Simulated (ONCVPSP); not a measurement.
## Ac: pseudopotential generation

- system: actinium (Ac, Z = 89), core [Xe] 4f14 5d10, reference valence 6s2 6p6 6d1 7s2, valence charge 11.
- method: ONCV potential, PW91, scalar-relativistic, made with ONCVPSP 4.0.1

## Input
```
# ATOM AND REFERENCE CONFIGURATION
# atsym  z   nc   nv     iexc    psfile
  Ac 89.00   13    4  -109134      upf
#
#   n    l    f
    1    0    2.00
    2    0    2.00
    2    1    6.00
    3    0    2.00
    3    1    6.00
    3    2   10.00
    4    0    2.00
    4    1    6.00
    4    2   10.00
    4    3   14.00
    5    0    2.00
    5    1    6.00
    5    2   10.00
    6    0    2.00
    6    1    6.00
    6    2    1.00
    7    0    2.00
#
# PSEUDOPOTENTIAL AND OPTIMIZATION
# lmax
    3
#
#   l,   rc,      ep,       ncon, nbas, qcut
    0    2.40    0.00    4    7    4.80
    1    2.10    0.00    4    8    3.80
    2    3.45    0.00    4    9    2.40
    3    2.10    0.23    4    6    5.40
#
# LOCAL POTENTIAL
# lloc, lpopt,  rc(5),   dvloc0
    3    5    2.10    0.00
#
# VANDERBILT-KLEINMAN-BYLANDER PROJECTORs
# l, nproj, debl
    0    2    2.40
    1    2    1.70
    2    2    2.00
    3    0    1.70
#
# MODEL CORE CHARGE
# icmod, fcfact, rcfact
    3    5.25    1.20
#
# LOG DERIVATIVE ANALYSIS
# epsh1, epsh2, depsh
   -3.00    5.00    0.02
#
# OUTPUT GRID
# rlmax, drl
    6.00    0.01
#
# TEST CONFIGURATIONS
# ncnf
    4
# nvcnf
#   n    l    f
    4
    6    0    2.00
    6    1    6.00
    6    2    1.00
    7    0    1.00
#
    4
    6    0    2.00
    6    1    6.00
    6    2    1.00
    7    0    0.00
#
    4
    6    0    2.00
    6    1    6.00
    6    2    0.00
    7    0    0.00
#
    4
    6    0    2.00
    6    1    6.00
    6    2    2.00
    7    0    0.00
#
```

Launched with:
```bash
oncvpsp.x < Ac.dat > Ac.out
```

## Log (extracts)
```
ONCVPSP  (Optimized Norm-Conservinng Vanderbilt PSeudopotential)
scalar-relativistic version 4.0.1

#   n    l    f        energy (Ha)
    1    0    2.00    -3.9370465E+03
    2    0    2.00    -7.2680639E+02
    2    1    6.00    -6.1003653E+02
    3    0    2.00    -1.8124085E+02
    3    1    6.00    -1.4855720E+02
    3    2   10.00    -1.1882716E+02
    4    0    2.00    -4.5032055E+01
    4    1    6.00    -3.4347473E+01
    4    2   10.00    -2.3127428E+01
    4    3   14.00    -1.1056313E+01
    5    0    2.00    -9.6600795E+00
    5    1    6.00    -6.4375622E+00
    5    2   10.00    -2.9458557E+00
    6    0    2.00    -1.4938072E+00
    6    1    6.00    -7.4081680E-01
    6    2    1.00    -8.4102166E-02
    7    0    2.00    -1.4641983E-01

Reference configufation results
  iterations    25
  all-electron total energy (Ha)   -2.57060242D+04

Begin loop to  construct optimized pseudo wave functions
and semi-local pseudopoentials for all angular momenta

Calculating optimized projector #   1

 for l=   0

    Fraction of norm inside rc  0.931015
    Optimizing pswf for qcut=   4.80 a_B^-1,  ecut=  11.51 Ha
    Residual kinetic energy error=  1.56D-05 Ha

    Energy error per electron        Cutoff
         Ha          eV             Ha
         0.01000     0.27211        6.65
         0.00100     0.02721        8.68
         0.00010     0.00272       10.43
         0.00001     0.00027       13.17

Calculating optimized projector #   2

 for l=   0

    Fraction of norm inside rc  0.063983
    Optimizing pswf for qcut=   4.80 a_B^-1,  ecut=  11.51 Ha
    Residual kinetic energy error=  1.65D-05 Ha

    Energy error per electron        Cutoff
         Ha          eV             Ha
         0.01000     0.27211        5.37
         0.00100     0.02721        8.23
         0.00010     0.00272       10.22
         0.00001     0.00027       12.41

   Wellstate for l =  1  n =  8
     eigenvalue =   0.9592
     asymptotic potential =   1.4592
     half-point radius =  5.3831

Calculating optimized projector #   1

 for l=   1

    Fraction of norm inside rc  0.617860
    Optimizing pswf for qcut=   3.81 a_B^-1,  ecut=   7.26 Ha
    Residual kinetic energy error=  4.32D-03 Ha

    Energy error per electron        Cutoff
         Ha          eV             Ha
         0.01000     0.27211        5.42
         0.00100     0.02721       23.47
         0.00010     0.00272       45.07
         0.00001     0.00027       54.62

Calculating optimized projector #   2

 for l=   1

    Fraction of norm inside rc  0.084571
    Optimizing pswf for qcut=   3.81 a_B^-1,  ecut=   7.26 Ha
    Residual kinetic energy error=  4.50D-03 Ha

    Energy error per electron        Cutoff
         Ha          eV             Ha
         0.01000     0.27211        4.99
         0.00100     0.02721       10.16
         0.00010     0.00272       28.48
         0.00001     0.00027       46.58

   Wellstate for l =  2  n =  9
     eigenvalue =   1.9159
     asymptotic potential =   2.4159
     half-point radius =  6.1875

Calculating optimized projector #   1

 for l=   2

    Fraction of norm inside rc  0.552499
    Optimizing pswf for qcut=   2.40 a_B^-1,  ecut=   2.89 Ha
    Residual kinetic energy error=  3.61D-03 Ha

    Energy error per electron        Cutoff
         Ha          eV             Ha
         0.01000     0.27211        2.40
         0.00100     0.02721        4.82
         0.00010     0.00272       22.36
         0.00001     0.00027       26.71

Calculating optimized projector #   2

 for l=   2

    Fraction of norm inside rc  0.223536
    Optimizing pswf for qcut=   2.40 a_B^-1,  ecut=   2.89 Ha
    Residual kinetic energy error=  2.61D-01 Ha

    Energy error per electron        Cutoff
         Ha          eV             Ha
         0.01000     0.27211        4.01
         0.00100     0.02721        8.44
         0.00010     0.00272       27.09
         0.00001     0.00027       32.62

WARNING wellstate: localized bound state found for n= 5 l= 3
WARNING this state with energy -0.00027799
WARNING will be used for the first projector

Calculating optimized projector #   1

 for l=   3

    Fraction of norm inside rc  0.610918
    Optimizing pswf for qcut=   5.41 a_B^-1,  ecut=  14.61 Ha
    Residual kinetic energy error=  3.46D-02 Ha

    Energy error per electron        Cutoff
         Ha          eV             Ha
         0.01000     0.27211       23.92
         0.00100     0.02721       31.88
         0.00010     0.00272       49.24

Construct Vanderbilt / Kleinmman-Bylander projectors

B matrix Hermiticity error, ll=   0
   1   2    1.1305E-04

  Orthonormal projector coefficients -5.7440E+00  5.1162E+00

B matrix Hermiticity error, ll=   1
   1   2   -1.5767E-04

  Orthonormal projector coefficients -7.1184E+00  5.7605E+00

B matrix Hermiticity error, ll=   2
   1   2    7.1658E-05

  Orthonormal projector coefficients  4.7154E+00 -2.0590E+00

Model core correction analysis
  based on d2Exc/dn_idn_j

d2excae - all-electron derivatives

   -2.325017D-02   -1.870745D-02   -4.829100D-03   -1.581890D-03
   -1.870739D-02   -2.043687D-02   -9.478276D-03   -3.269701D-03
   -4.829004D-03   -9.478118D-03   -1.617933D-02   -1.591360D-02
   -1.581752D-03   -3.269113D-03   -1.590933D-02   -2.181795D-02

d2excps - pseudofunction derivatives with no core correction

   -3.608643D-02   -2.451939D-02   -5.572852D-03   -2.927975D-03
   -2.452077D-02   -2.293146D-02   -9.946066D-03   -3.891914D-03
   -5.572832D-03   -9.945841D-03   -1.665632D-02   -1.604783D-02
   -2.928351D-03   -3.891376D-03   -1.604358D-02   -2.196238D-02

rms 2nd derivative error    3.911480E-03

rmatch, rhocmatch    1.4236    2.2213

Teter function model core charge with specified parameters

d2excps - pseudofunction derivatives with core correction

   -2.574413D-02   -1.966055D-02   -5.243373D-03   -1.896166D-03
   -1.966065D-02   -2.051954D-02   -9.782278D-03   -3.455406D-03
   -5.243292D-03   -9.782108D-03   -1.664836D-02   -1.602903D-02
   -1.896077D-03   -3.454805D-03   -1.602479D-02   -2.184034D-02

rms 2nd derivative error    7.535560E-04

Pseudoatom total energy  -29.884248

Diagnostic tests using Vanderbilt-Kleinman-Bylander pseudopotentials
  1 or more projectors used as specified by nproj input data

   l    rcore       rmatch      e in        delta e   norm test  slope test

   0   2.4099176   2.4830879  -1.4938072   0.0000010   1.0000294   1.0000272
   0   2.4099176   2.4830879  -0.1464198   0.0000015   1.0000314   1.0000272

   1   2.1001419   2.1639068  -0.7408168   0.0000705   0.9961929   0.9963780
   1   2.1001419   2.1639068   0.9591832   0.0000066   1.0006019   1.0006019

   2   3.4504921   3.5552566  -0.0841022  -0.0000001   1.0000128   1.0000133
   2   3.4504921   3.5552566   1.9158978   0.0000070   0.9999984   0.9999984

   3   2.1001419   2.1639068  -0.0002780   0.0000044   0.9997267   0.9996902

 Testing for bound ghosts
   n   l    E NL Schr. Eq   E Basis Diag.   E Cutoff

       0                       -3.045644     32.78  WARNING - GHOST(-)
   1   0       -1.493806       -1.493276     32.78
   2   0       -0.146418       -0.125597     32.78

       1                       -0.773593     68.54  WARNING - GHOST(-)
   2   1       -0.740746       -0.740501     68.54

   3   2       -0.084102       -0.083168     37.19

 Testing for highly-localized positive-energy ghosts
       l    <radius>/rc     E Basis Diag.   E Cutoff

       2        0.476031        2.901297     37.19  WARNING - GHOST(+)

Test configuration 0

   n   l     f        eae           eps        diff
   1   0  2.0000-3937.04651693
   2   0  2.0000 -726.80638781
   2   1  6.0000 -610.03652545
   3   0  2.0000 -181.24084733
   3   1  6.0000 -148.55719579
   3   2 10.0000 -118.82716113
   4   0  2.0000  -45.03205550
   4   1  6.0000  -34.34747318
   4   2 10.0000  -23.12742808
   4   3 14.0000  -11.05631292
   5   0  2.0000   -9.66007949
   5   1  6.0000   -6.43756220
   5   2 10.0000   -2.94585572
   6   0  2.0000   -1.49380717   -1.49380618    9.90D-07
   6   1  6.0000   -0.74081680   -0.74074628    7.05D-05
   6   2  1.0000   -0.08410217   -0.08410222   -5.58D-08
   7   0  2.0000   -0.14641983   -0.14641831    1.52D-06

    Total energies and differences
      AE_ref= -2.57060242D+04  AE_tst= -2.57060242D+04  dif=  0.00D+00
      PS_ref= -2.98842475D+01  PS_tst= -2.98842475D+01  dif= -5.54D-13
      PSP excitation error=  5.54D-13

Test configuration 1

   n   l     f        eae           eps        diff
   1   0  2.0000-3937.26183971
   2   0  2.0000 -727.02114154
   2   1  6.0000 -610.25127686
   3   0  2.0000 -181.45562252
   3   1  6.0000 -148.77196968
   3   2 10.0000 -119.04190364
   4   0  2.0000  -45.24680522
   4   1  6.0000  -34.56220468
   4   2 10.0000  -23.34213606
   4   3 14.0000  -11.27101937
   5   0  2.0000   -9.87452888
   5   1  6.0000   -6.65188126
   5   2 10.0000   -3.15983284
   6   0  2.0000   -1.70679764   -1.71518876   -8.39D-03
   6   1  6.0000   -0.95266914   -0.95322480   -5.56D-04
   6   2  1.0000   -0.27528856   -0.27323483    2.05D-03
   7   0  1.0000   -0.32024122   -0.32110707   -8.66D-04

    Total energies and differences
      AE_ref= -2.57060242D+04  AE_tst= -2.57057925D+04  dif=  2.32D-01
      PS_ref= -2.98842475D+01  PS_tst= -2.96515265D+01  dif=  2.33D-01
      PSP excitation error= -1.09D-03

Test configuration 2

   n   l     f        eae           eps        diff
   1   0  2.0000-3937.51368370
   2   0  2.0000 -727.27225999
   2   1  6.0000 -610.50238451
   3   0  2.0000 -181.70671172
   3   1  6.0000 -149.02305341
   3   2 10.0000 -119.29296041
   4   0  2.0000  -45.49777214
   4   1  6.0000  -34.81313310
   4   2 10.0000  -23.59302482
   4   3 14.0000  -11.52190065
   5   0  2.0000  -10.12483090
   5   1  6.0000   -6.90191506
   5   2 10.0000   -3.40925009
   6   0  2.0000   -1.95384562   -1.96390911   -1.01D-02
   6   1  6.0000   -1.19622789   -1.19710952   -8.82D-04
   6   2  1.0000   -0.49250549   -0.48965381    2.85D-03

    Total energies and differences
      AE_ref= -2.57060242D+04  AE_tst= -2.57053780D+04  dif=  6.46D-01
      PS_ref= -2.98842475D+01  PS_tst= -2.92358938D+01  dif=  6.48D-01
      PSP excitation error= -2.20D-03

Test configuration 3

psatom: WARNING lschvkbb convergence error n,l,iter=   3   2   4
ea(ii),et,emin,emax -9.080364E-02 -9.988401E-02 -9.988401E-02 -9.988401E-02
run_config: WARNING for fully non-local PS atom, stg. 1
 WARNING no output for configuration 4

Test configuration 4

   n   l     f        eae           eps        diff
   1   0  2.0000-3937.21807879
   2   0  2.0000 -726.97538024
   2   1  6.0000 -610.20554750
   3   0  2.0000 -181.41016742
   3   1  6.0000 -148.72652738
   3   2 10.0000 -118.99629405
   4   0  2.0000  -45.20165297
   4   1  6.0000  -34.51705802
   4   2 10.0000  -23.29695180
   4   3 14.0000  -11.22585490
   5   0  2.0000   -9.82961927
   5   1  6.0000   -6.60700230
   5   2 10.0000   -3.11466217
   6   0  2.0000   -1.66259615   -1.67662740   -1.40D-02
   6   1  6.0000   -0.91297392   -0.91478305   -1.81D-03
   6   2  2.0000   -0.24827150   -0.24648477    1.79D-03

    Total energies and differences
      AE_ref= -2.57060242D+04  AE_tst= -2.57057449D+04  dif=  2.79D-01
      PS_ref= -2.98842475D+01  PS_tst= -2.96003403D+01  dif=  2.84D-01
      PSP excitation error= -4.61D-03
```

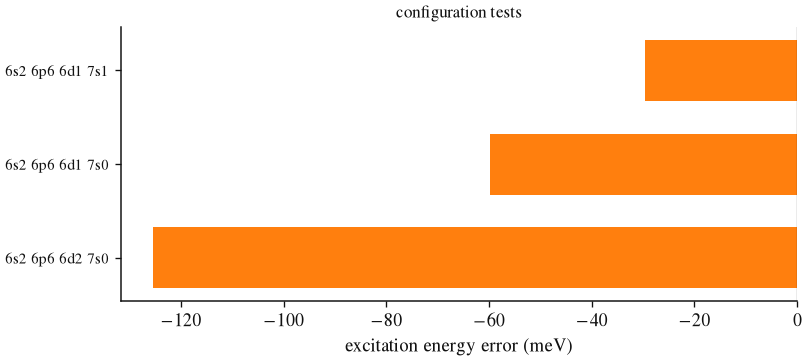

Errors, all-electron minus pseudo, of the energies of valence configurations relative to the unpolarised reference 6s2 6p6 6d1 7s2. Not all tests gave a result: 1 of 4 tests not solved.

- Worst configuration: 6s2 6p6 6d2 7s0 (charge +1): the error is -125 meV on an all-electron energy of +7.60 eV relative to the reference, or 1.7 %.
- Errors in meV: 6s2 6p6 6d1 7s1: -30; 6s2 6p6 6d1 7s0: -60; 6s2 6p6 6d2 7s0: -125.
- Configurations within 10 meV and within 50 meV: 0 and 1 of 3. The potential isn't sound: its ghost test gives GHOST(-) flagged for s at -82.9 eV, p at -21.1 eV; GHOST(+) flagged for d at 78.9 eV.

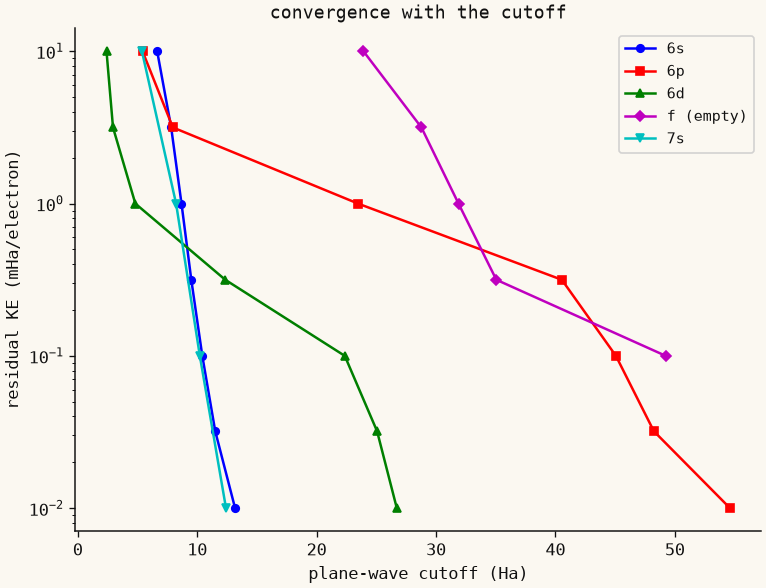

Residual kinetic energy of the pseudo-waves (the first of each channel, and further valence shells) beyond the plane-wave cutoff, as the generator prints it.

- Cutoffs for 1 mHa per electron: f (empty): 32 Ha; 6p: 23 Ha; 6s: 8.7 Ha; 7s: 8.2 Ha; 6d: 4.8 Ha.
- Cutoffs for the occupied states: 23 Ha for 1 mHa and 45 Ha for 0.1 mHa per electron. The first is set by 6p.
- Hardest wave at 1 mHa per electron: f (empty), with rc = 2.10 bohr and qcut = 5.4 1/bohr. The optimisation minimises, but can't always remove, the kinetic energy above qcut²/2 = 14.6 Ha, and a larger rc would as a rule soften the wave at some cost in transferability.

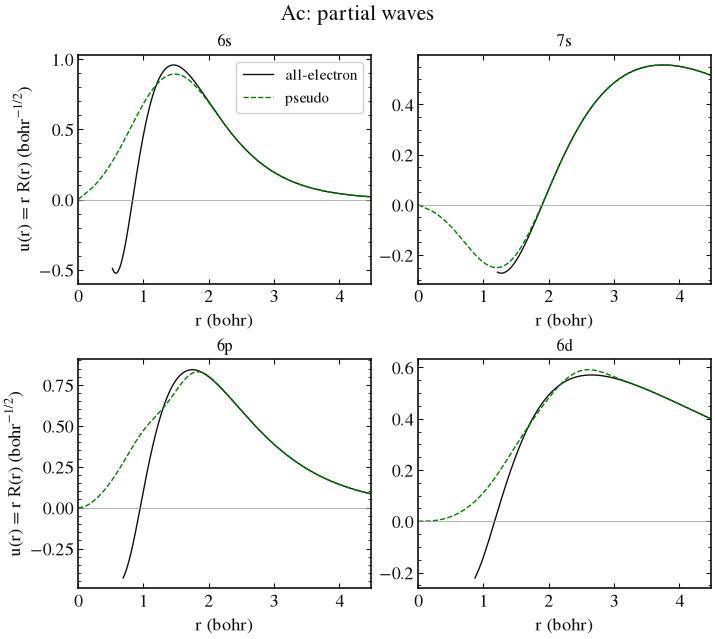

Partial waves u(r) = r R(r), all-electron (solid) and pseudo (dashed). The innermost oscillations of some all-electron curves aren't drawn. Reference configuration 6s2 6p6 6d1 7s2.

- Matching radii: 6s at 2.40 bohr; 7s at 2.40 bohr; 6p at 2.10 bohr; 6d at 3.45 bohr. The curves merge smoothly, so the plot gives these only roughly.
- Nodes of the pseudo-waves: 6s has no node; 7s has a node at about 1.9 bohr; 6p has no node; 6d has no node. A node in 7s is expected, since a lower shell of the same l is also in the valence and the two must stay orthogonal.
- Cutoffs needed: 23 Ha (loose) and 45 Ha (tight), as the cutoffs at which the residual kinetic energy of the hardest occupied pseudo-wave falls to 1 and 0.1 mHa per electron.

## Key numbers

- outcome: generated, with a ghost state
- cutoffs needed: 23 Ha and 45 Ha (the cutoffs at which the residual kinetic energy of the hardest occupied pseudo-wave falls to 1 and 0.1 mHa per electron); the channels without a valence shell are harder: f needs 32 Ha for 1 mHa
- ghost test: GHOST(-) flagged for s at -82.9 eV, p at -21.1 eV; GHOST(+) flagged for d at 78.9 eV
- configuration tests: 1 of 4 tests not solved
- rms error of d²Exc/dni dnj: 3.91 mHa without and 0.75 mHa with the model core
- largest excitation error among the tests solved: -125 meV (all-electron minus pseudo) for 6s2 6p6 6d2 7s0
- clearest signs, in the scattering phases, of states that the all-electron atom lacks: d near 2.9 Ha
- range over which the phases arctan(r R′/R) at the test radius agree within 0.05 rad (a looser test near the poles than one of phase shifts): s: over the whole range computed; d: up to about 2.8 Ha; f: between about -0.3 and 0.7 Ha; p: not judged, the stored energies step over a narrow level
- hardware: 1 CPU thread, shared host
- wall time: 4.7 s

## Remarks

The potential has a bound ghost state, so it can't be used as it stands. Warnings of the program, in the generation or the tests: wellstate: localized bound state found for n= 5 l= 3; psatom: WARNING lschvkbb convergence error n,l,iter= 3 2 4.
